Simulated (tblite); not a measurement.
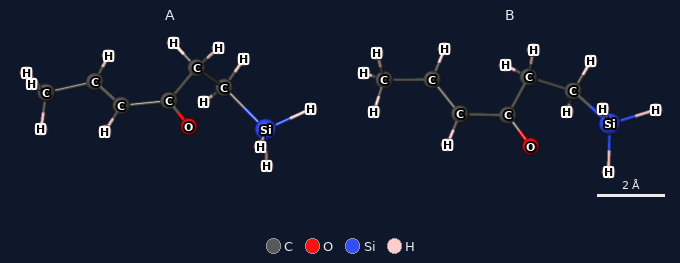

Two geometries of C6H12OSi, drawn at one scale. One is the start of a relaxation, the other its converged end. A ball-and-stick model, seen from a free direction.

These are results of tblite, GFN2-xTB geometry optimisation, gas phase, not measurements. 

Which geometry has the lower energy?

Answer. Structure B is the relaxed one. The largest move after the best rigid fit is that of an H atom, 2.50 Å. Largest moves by element: H 2.50 Å, O 1.30 Å, C 0.84 Å, Si 0.53 Å. Among the contacts that change: O–Si 3.149 → 2.508 Å, C–Si 1.839 → 1.914 Å, C–O 1.272 → 1.216 Å, C–H 1.136 → 1.090 Å. Among the angles between lasting bonds that change: H–Si–H 106.4° → 116.0°, C–C–C 116.5° → 124.2°, C–C–H 122.9° → 115.2°. Among other motions, groups turn about C–Si by about 80°, C–C by about 50°, C–C by about 50°. The energy falls by 18.0 kcal/mol in 285 geometry steps.

The GFN2-xTB geometry optimisation behind this (20 atoms in its input) took 1.8 s of wall time on one thread of Arm Neoverse V2, with a peak memory of 0.24 GiB. The host was shared, so the time is rough.
